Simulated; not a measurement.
**Run report: C2H8GaNO, molecular dynamics (part 1 of 3)**

- system: C2H8GaNO
- method: RKS PBE/def2-SVP

It belongs to a series of runs on one base structure; here: dynamics from the highest image of the converged band.

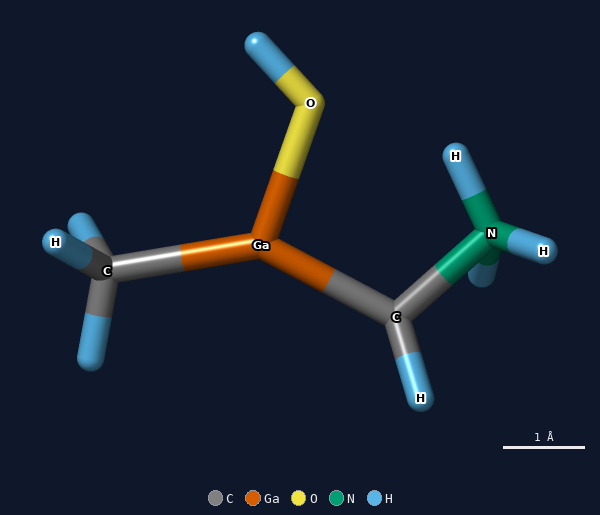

Figure 1. The input geometry (stick view, seen at a tilt). Sticks mark near contacts. Bond lengths as drawn: C–Ga 1.89 to 1.97 Å, C–H 1.10 to 1.11 Å, C–N 1.59 Å, Ga–O 1.86 Å, H–N 1.03 to 1.16 Å and H–O 0.97 Å.

## Summary

- outcome: finished
- mean temperature over the second half: 545 K
- trajectory: 114 steps, 57 fs
- ensemble: nve
- temperature in the input: 300.0 K
- time step: 0.5 fs
- potential energy (last step): −58091.8813 eV
- mean-field energy (last step): −58091.8813 eV
- largest force (length of the vector) (last step): 3.529 eV/Å
- hardware: 2 threads of Arm Neoverse N1, 24 GiB of memory available, shared host
- wall time: 8.8 min (CPU time 17 min)
- peak memory: 0.18 GiB

## Remarks

So short a trajectory is not equilibrated.

## The input
```yaml
crystal:
  periodic: [false, false, false]
  atoms:
    - { symbol: C, position_ang: [-2.203914, 0.2118, -1.151179] }
    - { symbol: Ga, position_ang: [-0.440524, 0.133605, -0.269316] }
    - { symbol: O, position_ang: [1.087909, -0.133759, -1.302376] }
    - { symbol: C, position_ang: [0.345284, -0.043465, 1.441429] }
    - { symbol: "N", position_ang: [1.922743, -0.217054, 1.309076] }
    - { symbol: H, position_ang: [-2.260662, 1.087794, -1.828189] }
    - { symbol: H, position_ang: [-2.380107, -0.700996, -1.755524] }
    - { symbol: H, position_ang: [-3.015826, 0.29777, -0.402821] }
    - { symbol: H, position_ang: [0.97911, -0.164297, -2.266636] }
    - { symbol: H, position_ang: [1.254899, -1.08972, 1.669745] }
    - { symbol: H, position_ang: [0.0885, 0.391325, 2.419037] }
    - { symbol: H, position_ang: [2.138939, -0.236744, 0.291623] }
    - { symbol: H, position_ang: [2.504048, 0.429142, 1.859828] }
basis:
  gaussian: { orbitals: def2-SVP }
hamiltonian:
  xc: pbe
md:
  timestep: 0.5
  n_steps: 114
  ensemble: nve
  temperature: 300.0
  initial_velocities: maxwell_boltzmann
  seed: 7515
```

Launched with:
```bash
dft run input.yaml --threads 2 --pin off --max-ram 3072MiB --backend cpu --events-out ev --progress --plain --runs-dir out
```

## Log
```
Engine: dft, aarch64-unknown-linux-gnu
Functional definition: PBE
  parameter kappa = 0.804
  parameter beta = 0.06672455060314922
  exchange = pbe_x(kappa = kappa, mu = beta*pi^2/3)
  correlation = pbe_c(beta = beta)
1450 factors; their error is unknown
mean field evaluation 1: about -58070.5146 eV, gradient 1.0e2 eV
mean field evaluation 2: about -58008.3585 eV, gradient 1.9e2 eV
mean field evaluation 4: about -58090.8671 eV, gradient 1.6e1 eV
mean field evaluation 8: about -58091.4253 eV, gradient 2.2e-1 eV
mean field evaluation 16: about -58091.3582 eV, gradient 3.6e-4 eV
mean field -58091.35818274 eV, -2134.8180374787 hartree, gradient 3.8e-5 eV, S^2 0.000000; 0 other end points of the search recorded, 0 dependent functions left out
the calculation of the forces begins
reference -58091.35822404 eV, -2134.8180389966 hartree; 33, 33 occupied and 95, 95 virtual orbitals, 1450 factors
md step     0: t =     0.00 fs  T =   300.0 K  F+E_penalty+E_count = -58091.35818274 eV  E_kin = 0.426558 eV  conserved = -58090.93162474 eV  (32 SCF iters)
these checks for a lower state are left out or cut short: starts, cluster_reference, orbital_swaps, neighbouring_geometries, increment
1450 factors; their error is unknown
mean field -58091.34573453 eV, -2134.8175800158 hartree, gradient 1.1e-5 eV, S^2 0.000000; 0 other end points of the search recorded, 0 dependent functions left out
the calculation of the forces begins
reference -58091.34577587 eV, -2134.8175815349 hartree; 33, 33 occupied and 95, 95 virtual orbitals, 1450 factors
md step     1: t =     0.50 fs  T =   291.5 K  F+E_penalty+E_count = -58091.34573453 eV  E_kin = 0.414524 eV  conserved = -58090.93121030 eV  (34 SCF iters)
[... from here on the SCF iterations and repeated set-up lines of each step are left out, up to the last step ...]
md step     2: t =     1.00 fs  T =   269.1 K  F+E_penalty+E_count = -58091.31319916 eV  E_kin = 0.382638 eV  conserved = -58090.93056078 eV  (34 SCF iters)
md step     3: t =     1.50 fs  T =   239.3 K  F+E_penalty+E_count = -58091.27020111 eV  E_kin = 0.340315 eV  conserved = -58090.92988590 eV  (34 SCF iters)
md step     4: t =     2.00 fs  T =   209.4 K  F+E_penalty+E_count = -58091.22709491 eV  E_kin = 0.297767 eV  conserved = -58090.92932822 eV  (34 SCF iters)
md step     5: t =     2.50 fs  T =   185.4 K  F+E_penalty+E_count = -58091.19261477 eV  E_kin = 0.263650 eV  conserved = -58090.92896490 eV  (34 SCF iters)
md step     6: t =     3.00 fs  T =   171.4 K  F+E_penalty+E_count = -58091.17252589 eV  E_kin = 0.243700 eV  conserved = -58090.92882582 eV  (34 SCF iters)
md step     7: t =     3.50 fs  T =   168.9 K  F+E_penalty+E_count = -58091.16906605 eV  E_kin = 0.240159 eV  conserved = -58090.92890739 eV  (34 SCF iters)
md step     8: t =     4.00 fs  T =   177.1 K  F+E_penalty+E_count = -58091.18095309 eV  E_kin = 0.251767 eV  conserved = -58090.92918578 eV  (34 SCF iters)
md step     9: t =     4.50 fs  T =   192.8 K  F+E_penalty+E_count = -58091.20377900 eV  E_kin = 0.274158 eV  conserved = -58090.92962052 eV  (34 SCF iters)
md step    10: t =     5.00 fs  T =   211.4 K  F+E_penalty+E_count = -58091.23072125 eV  E_kin = 0.300571 eV  conserved = -58090.93015073 eV  (34 SCF iters)
md step    11: t =     5.50 fs  T =   227.1 K  F+E_penalty+E_count = -58091.25361981 eV  E_kin = 0.322937 eV  conserved = -58090.93068239 eV  (35 SCF iters)
md step    12: t =     6.00 fs  T =   234.6 K  F+E_penalty+E_count = -58091.26458508 eV  E_kin = 0.333512 eV  conserved = -58090.93107343 eV  (35 SCF iters)
md step    13: t =     6.50 fs  T =   230.1 K  F+E_penalty+E_count = -58091.25830101 eV  E_kin = 0.327163 eV  conserved = -58090.93113813 eV  (35 SCF iters)
md step    14: t =     7.00 fs  T =   213.9 K  F+E_penalty+E_count = -58091.23484650 eV  E_kin = 0.304134 eV  conserved = -58090.93071253 eV  (35 SCF iters)
md step    15: t =     7.50 fs  T =   191.4 K  F+E_penalty+E_count = -58091.20195590 eV  E_kin = 0.272157 eV  conserved = -58090.92979902 eV  (35 SCF iters)
md step    16: t =     8.00 fs  T =   172.9 K  F+E_penalty+E_count = -58091.17456924 eV  E_kin = 0.245858 eV  conserved = -58090.92871078 eV  (35 SCF iters)
md step    17: t =     8.50 fs  T =   170.0 K  F+E_penalty+E_count = -58091.16978354 eV  E_kin = 0.241776 eV  conserved = -58090.92800761 eV  (35 SCF iters)
md step    18: t =     9.00 fs  T =   190.1 K  F+E_penalty+E_count = -58091.19845107 eV  E_kin = 0.270327 eV  conserved = -58090.92812446 eV  (33 SCF iters)
md step    19: t =     9.50 fs  T =   232.0 K  F+E_penalty+E_count = -58091.25886364 eV  E_kin = 0.329874 eV  conserved = -58090.92898968 eV  (34 SCF iters)
md step    20: t =    10.00 fs  T =   286.8 K  F+E_penalty+E_count = -58091.33782585 eV  E_kin = 0.407748 eV  conserved = -58090.93007784 eV  (35 SCF iters)
md step    21: t =    10.50 fs  T =   342.9 K  F+E_penalty+E_count = -58091.41836948 eV  E_kin = 0.487529 eV  conserved = -58090.93084097 eV  (34 SCF iters)
md step    22: t =    11.00 fs  T =   391.7 K  F+E_penalty+E_count = -58091.48804318 eV  E_kin = 0.556996 eV  conserved = -58090.93104729 eV  (32 SCF iters)
md step    23: t =    11.50 fs  T =   430.4 K  F+E_penalty+E_count = -58091.54276288 eV  E_kin = 0.611974 eV  conserved = -58090.93078882 eV  (32 SCF iters)
md step    24: t =    12.00 fs  T =   461.0 K  F+E_penalty+E_count = -58091.58580499 eV  E_kin = 0.655500 eV  conserved = -58090.93030449 eV  (31 SCF iters)
md step    25: t =    12.50 fs  T =   488.5 K  F+E_penalty+E_count = -58091.62436176 eV  E_kin = 0.694535 eV  conserved = -58090.92982627 eV  (32 SCF iters)
md step    26: t =    13.00 fs  T =   518.0 K  F+E_penalty+E_count = -58091.66600293 eV  E_kin = 0.736493 eV  conserved = -58090.92950972 eV  (33 SCF iters)
md step    27: t =    13.50 fs  T =   553.3 K  F+E_penalty+E_count = -58091.71619932 eV  E_kin = 0.786774 eV  conserved = -58090.92942569 eV  (32 SCF iters)
md step    28: t =    14.00 fs  T =   596.1 K  F+E_penalty+E_count = -58091.77712854 eV  E_kin = 0.847553 eV  conserved = -58090.92957518 eV  (32 SCF iters)
md step    29: t =    14.50 fs  T =   645.4 K  F+E_penalty+E_count = -58091.84754650 eV  E_kin = 0.917630 eV  conserved = -58090.92991678 eV  (32 SCF iters)
md step    30: t =    15.00 fs  T =   698.3 K  F+E_penalty+E_count = -58091.92330519 eV  E_kin = 0.992907 eV  conserved = -58090.93039808 eV  (32 SCF iters)
md step    31: t =    15.50 fs  T =   750.5 K  F+E_penalty+E_count = -58091.99806362 eV  E_kin = 1.067088 eV  conserved = -58090.93097546 eV  (32 SCF iters)
md step    32: t =    16.00 fs  T =   796.4 K  F+E_penalty+E_count = -58092.06392616 eV  E_kin = 1.132317 eV  conserved = -58090.93160923 eV  (32 SCF iters)
md step    33: t =    16.50 fs  T =   829.8 K  F+E_penalty+E_count = -58092.11208356 eV  E_kin = 1.179845 eV  conserved = -58090.93223870 eV  (32 SCF iters)
md step    34: t =    17.00 fs  T =   844.7 K  F+E_penalty+E_count = -58092.13384820 eV  E_kin = 1.201101 eV  conserved = -58090.93274671 eV  (32 SCF iters)
md step    35: t =    17.50 fs  T =   836.7 K  F+E_penalty+E_count = -58092.12258533 eV  E_kin = 1.189643 eV  conserved = -58090.93294183 eV  (32 SCF iters)
md step    36: t =    18.00 fs  T =   804.6 K  F+E_penalty+E_count = -58092.07669062 eV  E_kin = 1.144081 eV  conserved = -58090.93260952 eV  (32 SCF iters)
md step    37: t =    18.50 fs  T =   753.3 K  F+E_penalty+E_count = -58092.00269179 eV  E_kin = 1.071021 eV  conserved = -58090.93167085 eV  (32 SCF iters)
md step    38: t =    19.00 fs  T =   693.2 K  F+E_penalty+E_count = -58091.91607388 eV  E_kin = 0.985699 eV  conserved = -58090.93037502 eV  (32 SCF iters)
md step    39: t =    19.50 fs  T =   638.5 K  F+E_penalty+E_count = -58091.83718412 eV  E_kin = 0.907883 eV  conserved = -58090.92930151 eV  (31 SCF iters)
md step    40: t =    20.00 fs  T =   600.3 K  F+E_penalty+E_count = -58091.78250081 eV  E_kin = 0.853492 eV  conserved = -58090.92900929 eV  (33 SCF iters)
md step    41: t =    20.50 fs  T =   581.5 K  F+E_penalty+E_count = -58091.75646303 eV  E_kin = 0.826883 eV  conserved = -58090.92958041 eV  (32 SCF iters)
md step    42: t =    21.00 fs  T =   576.5 K  F+E_penalty+E_count = -58091.75026368 eV  E_kin = 0.819699 eV  conserved = -58090.93056484 eV  (34 SCF iters)
md step    43: t =    21.50 fs  T =   574.6 K  F+E_penalty+E_count = -58091.74838422 eV  E_kin = 0.816996 eV  conserved = -58090.93138822 eV  (34 SCF iters)
md step    44: t =    22.00 fs  T =   566.5 K  F+E_penalty+E_count = -58091.73721058 eV  E_kin = 0.805466 eV  conserved = -58090.93174495 eV  (34 SCF iters)
md step    45: t =    22.50 fs  T =   547.4 K  F+E_penalty+E_count = -58091.70998088 eV  E_kin = 0.778322 eV  conserved = -58090.93165842 eV  (33 SCF iters)
md step    46: t =    23.00 fs  T =   517.3 K  F+E_penalty+E_count = -58091.66687274 eV  E_kin = 0.735556 eV  conserved = -58090.93131659 eV  (32 SCF iters)
md step    47: t =    23.50 fs  T =   479.3 K  F+E_penalty+E_count = -58091.61242255 eV  E_kin = 0.681518 eV  conserved = -58090.93090482 eV  (32 SCF iters)
md step    48: t =    24.00 fs  T =   437.6 K  F+E_penalty+E_count = -58091.55276113 eV  E_kin = 0.622237 eV  conserved = -58090.93052461 eV  (31 SCF iters)
md step    49: t =    24.50 fs  T =   396.5 K  F+E_penalty+E_count = -58091.49398828 eV  E_kin = 0.563805 eV  conserved = -58090.93018343 eV  (32 SCF iters)
md step    50: t =    25.00 fs  T =   360.1 K  F+E_penalty+E_count = -58091.44191109 eV  E_kin = 0.512080 eV  conserved = -58090.92983121 eV  (33 SCF iters)
md step    51: t =    25.50 fs  T =   332.8 K  F+E_penalty+E_count = -58091.40259360 eV  E_kin = 0.473157 eV  conserved = -58090.92943657 eV  (33 SCF iters)
md step    52: t =    26.00 fs  T =   318.9 K  F+E_penalty+E_count = -58091.38255133 eV  E_kin = 0.453469 eV  conserved = -58090.92908274 eV  (33 SCF iters)
md step    53: t =    26.50 fs  T =   322.3 K  F+E_penalty+E_count = -58091.38727231 eV  E_kin = 0.458280 eV  conserved = -58090.92899273 eV  (33 SCF iters)
md step    54: t =    27.00 fs  T =   343.5 K  F+E_penalty+E_count = -58091.41785280 eV  E_kin = 0.488452 eV  conserved = -58090.92940122 eV  (33 SCF iters)
md step    55: t =    27.50 fs  T =   377.9 K  F+E_penalty+E_count = -58091.46771982 eV  E_kin = 0.537390 eV  conserved = -58090.93032982 eV  (33 SCF iters)
md step    56: t =    28.00 fs  T =   415.8 K  F+E_penalty+E_count = -58091.52262804 eV  E_kin = 0.591150 eV  conserved = -58090.93147815 eV  (33 SCF iters)
md step    57: t =    28.50 fs  T =   445.2 K  F+E_penalty+E_count = -58091.56536214 eV  E_kin = 0.633006 eV  conserved = -58090.93235659 eV  (33 SCF iters)
md step    58: t =    29.00 fs  T =   457.6 K  F+E_penalty+E_count = -58091.58315637 eV  E_kin = 0.650612 eV  conserved = -58090.93254404 eV  (31 SCF iters)
md step    59: t =    29.50 fs  T =   451.6 K  F+E_penalty+E_count = -58091.57399833 eV  E_kin = 0.642098 eV  conserved = -58090.93190021 eV  (33 SCF iters)
md step    60: t =    30.00 fs  T =   434.6 K  F+E_penalty+E_count = -58091.54855272 eV  E_kin = 0.617878 eV  conserved = -58090.93067462 eV  (33 SCF iters)
md step    61: t =    30.50 fs  T =   419.7 K  F+E_penalty+E_count = -58091.52613355 eV  E_kin = 0.596685 eV  conserved = -58090.92944824 eV  (33 SCF iters)
md step    62: t =    31.00 fs  T =   419.9 K  F+E_penalty+E_count = -58091.52583795 eV  E_kin = 0.597009 eV  conserved = -58090.92882934 eV  (33 SCF iters)
md step    63: t =    31.50 fs  T =   442.0 K  F+E_penalty+E_count = -58091.55746648 eV  E_kin = 0.628419 eV  conserved = -58090.92904740 eV  (33 SCF iters)
md step    64: t =    32.00 fs  T =   484.0 K  F+E_penalty+E_count = -58091.61803499 eV  E_kin = 0.688208 eV  conserved = -58090.92982749 eV  (33 SCF iters)
md step    65: t =    32.50 fs  T =   538.0 K  F+E_penalty+E_count = -58091.69566746 eV  E_kin = 0.764995 eV  conserved = -58090.93067286 eV  (34 SCF iters)
md step    66: t =    33.00 fs  T =   594.8 K  F+E_penalty+E_count = -58091.77694360 eV  E_kin = 0.845711 eV  conserved = -58090.93123299 eV  (34 SCF iters)
md step    67: t =    33.50 fs  T =   647.7 K  F+E_penalty+E_count = -58091.85238232 eV  E_kin = 0.920946 eV  conserved = -58090.93143653 eV  (33 SCF iters)
md step    68: t =    34.00 fs  T =   693.8 K  F+E_penalty+E_count = -58091.91786531 eV  E_kin = 0.986457 eV  conserved = -58090.93140867 eV  (32 SCF iters)
md step    69: t =    34.50 fs  T =   732.6 K  F+E_penalty+E_count = -58091.97301037 eV  E_kin = 1.041677 eV  conserved = -58090.93133344 eV  (32 SCF iters)
md step    70: t =    35.00 fs  T =   764.6 K  F+E_penalty+E_count = -58092.01846714 eV  E_kin = 1.087105 eV  conserved = -58090.93136220 eV  (32 SCF iters)
md step    71: t =    35.50 fs  T =   789.1 K  F+E_penalty+E_count = -58092.05361303 eV  E_kin = 1.122058 eV  conserved = -58090.93155544 eV  (32 SCF iters)
md step    72: t =    36.00 fs  T =   804.4 K  F+E_penalty+E_count = -58092.07559635 eV  E_kin = 1.143753 eV  conserved = -58090.93184308 eV  (32 SCF iters)
md step    73: t =    36.50 fs  T =   807.6 K  F+E_penalty+E_count = -58092.08033938 eV  E_kin = 1.148317 eV  conserved = -58090.93202268 eV  (32 SCF iters)
md step    74: t =    37.00 fs  T =   797.3 K  F+E_penalty+E_count = -58092.06546238 eV  E_kin = 1.133606 eV  conserved = -58090.93185632 eV  (32 SCF iters)
md step    75: t =    37.50 fs  T =   775.3 K  F+E_penalty+E_count = -58092.03360014 eV  E_kin = 1.102306 eV  conserved = -58090.93129413 eV  (32 SCF iters)
md step    76: t =    38.00 fs  T =   747.0 K  F+E_penalty+E_count = -58091.99287214 eV  E_kin = 1.062197 eV  conserved = -58090.93067512 eV  (32 SCF iters)
md step    77: t =    38.50 fs  T =   718.3 K  F+E_penalty+E_count = -58091.95189400 eV  E_kin = 1.021320 eV  conserved = -58090.93057419 eV  (32 SCF iters)
md step    78: t =    39.00 fs  T =   689.6 K  F+E_penalty+E_count = -58091.91174304 eV  E_kin = 0.980490 eV  conserved = -58090.93125272 eV  (31 SCF iters)
md step    79: t =    39.50 fs  T =   654.2 K  F+E_penalty+E_count = -58091.86250312 eV  E_kin = 0.930214 eV  conserved = -58090.93228877 eV  (32 SCF iters)
md step    80: t =    40.00 fs  T =   602.4 K  F+E_penalty+E_count = -58091.78937760 eV  E_kin = 0.856491 eV  conserved = -58090.93288613 eV  (33 SCF iters)
md step    81: t =    40.50 fs  T =   528.7 K  F+E_penalty+E_count = -58091.68417345 eV  E_kin = 0.751670 eV  conserved = -58090.93250309 eV  (34 SCF iters)
md step    82: t =    41.00 fs  T =   437.5 K  F+E_penalty+E_count = -58091.55324931 eV  E_kin = 0.622046 eV  conserved = -58090.93120282 eV  (34 SCF iters)
md step    83: t =    41.50 fs  T =   342.5 K  F+E_penalty+E_count = -58091.41659462 eV  E_kin = 0.487013 eV  conserved = -58090.92958147 eV  (34 SCF iters)
md step    84: t =    42.00 fs  T =   260.6 K  F+E_penalty+E_count = -58091.29892606 eV  E_kin = 0.370528 eV  conserved = -58090.92839808 eV  (33 SCF iters)
md step    85: t =    42.50 fs  T =   204.2 K  F+E_penalty+E_count = -58091.21836918 eV  E_kin = 0.290277 eV  conserved = -58090.92809175 eV  (31 SCF iters)
md step    86: t =    43.00 fs  T =   176.7 K  F+E_penalty+E_count = -58091.17980767 eV  E_kin = 0.251264 eV  conserved = -58090.92854366 eV  (32 SCF iters)
md step    87: t =    43.50 fs  T =   173.8 K  F+E_penalty+E_count = -58091.17636517 eV  E_kin = 0.247070 eV  conserved = -58090.92929511 eV  (32 SCF iters)
md step    88: t =    44.00 fs  T =   187.2 K  F+E_penalty+E_count = -58091.19605969 eV  E_kin = 0.266108 eV  conserved = -58090.92995147 eV  (32 SCF iters)
md step    89: t =    44.50 fs  T =   209.2 K  F+E_penalty+E_count = -58091.22786318 eV  E_kin = 0.297481 eV  conserved = -58090.93038190 eV  (32 SCF iters)
md step    90: t =    45.00 fs  T =   234.5 K  F+E_penalty+E_count = -58091.26408376 eV  E_kin = 0.333440 eV  conserved = -58090.93064351 eV  (32 SCF iters)
md step    91: t =    45.50 fs  T =   259.6 K  F+E_penalty+E_count = -58091.29991920 eV  E_kin = 0.369110 eV  conserved = -58090.93080908 eV  (32 SCF iters)
md step    92: t =    46.00 fs  T =   282.6 K  F+E_penalty+E_count = -58091.33260260 eV  E_kin = 0.401751 eV  conserved = -58090.93085186 eV  (32 SCF iters)
md step    93: t =    46.50 fs  T =   303.3 K  F+E_penalty+E_count = -58091.36184572 eV  E_kin = 0.431203 eV  conserved = -58090.93064316 eV  (32 SCF iters)
md step    94: t =    47.00 fs  T =   324.5 K  F+E_penalty+E_count = -58091.39154353 eV  E_kin = 0.461449 eV  conserved = -58090.93009418 eV  (32 SCF iters)
md step    95: t =    47.50 fs  T =   352.6 K  F+E_penalty+E_count = -58091.43065297 eV  E_kin = 0.501281 eV  conserved = -58090.92937230 eV  (32 SCF iters)
md step    96: t =    48.00 fs  T =   394.8 K  F+E_penalty+E_count = -58091.49026094 eV  E_kin = 0.561299 eV  conserved = -58090.92896219 eV  (31 SCF iters)
md step    97: t =    48.50 fs  T =   455.1 K  F+E_penalty+E_count = -58091.57637190 eV  E_kin = 0.647037 eV  conserved = -58090.92933516 eV  (31 SCF iters)
md step    98: t =    49.00 fs  T =   529.4 K  F+E_penalty+E_count = -58091.68325916 eV  E_kin = 0.752778 eV  conserved = -58090.93048112 eV  (31 SCF iters)
md step    99: t =    49.50 fs  T =   606.2 K  F+E_penalty+E_count = -58091.79376695 eV  E_kin = 0.861884 eV  conserved = -58090.93188274 eV  (31 SCF iters)
md step   100: t =    50.00 fs  T =   670.9 K  F+E_penalty+E_count = -58091.88687064 eV  E_kin = 0.953913 eV  conserved = -58090.93295765 eV  (32 SCF iters)
md step   101: t =    50.50 fs  T =   712.5 K  F+E_penalty+E_count = -58091.94642550 eV  E_kin = 1.013024 eV  conserved = -58090.93340184 eV  (31 SCF iters)
md step   102: t =    51.00 fs  T =   726.5 K  F+E_penalty+E_count = -58091.96608679 eV  E_kin = 1.032915 eV  conserved = -58090.93317158 eV  (31 SCF iters)
md step   103: t =    51.50 fs  T =   715.9 K  F+E_penalty+E_count = -58091.95022907 eV  E_kin = 1.017875 eV  conserved = -58090.93235393 eV  (31 SCF iters)
md step   104: t =    52.00 fs  T =   690.2 K  F+E_penalty+E_count = -58091.91248908 eV  E_kin = 0.981327 eV  conserved = -58090.93116166 eV  (31 SCF iters)
md step   105: t =    52.50 fs  T =   662.6 K  F+E_penalty+E_count = -58091.87212499 eV  E_kin = 0.942137 eV  conserved = -58090.92998840 eV  (32 SCF iters)
md step   106: t =    53.00 fs  T =   645.9 K  F+E_penalty+E_count = -58091.84774171 eV  E_kin = 0.918435 eV  conserved = -58090.92930629 eV  (32 SCF iters)
md step   107: t =    53.50 fs  T =   647.5 K  F+E_penalty+E_count = -58091.85010593 eV  E_kin = 0.920722 eV  conserved = -58090.92938377 eV  (32 SCF iters)
md step   108: t =    54.00 fs  T =   666.7 K  F+E_penalty+E_count = -58091.87809862 eV  E_kin = 0.947995 eV  conserved = -58090.93010320 eV  (32 SCF iters)
md step   109: t =    54.50 fs  T =   695.8 K  F+E_penalty+E_count = -58091.92037037 eV  E_kin = 0.989281 eV  conserved = -58090.93108941 eV  (32 SCF iters)
md step   110: t =    55.00 fs  T =   723.7 K  F+E_penalty+E_count = -58091.96092324 eV  E_kin = 1.028936 eV  conserved = -58090.93198734 eV  (32 SCF iters)
md step   111: t =    55.50 fs  T =   739.9 K  F+E_penalty+E_count = -58091.98468753 eV  E_kin = 1.052093 eV  conserved = -58090.93259409 eV  (32 SCF iters)
md step   112: t =    56.00 fs  T =   737.2 K  F+E_penalty+E_count = -58091.98100530 eV  E_kin = 1.048196 eV  conserved = -58090.93280902 eV  (32 SCF iters)
```
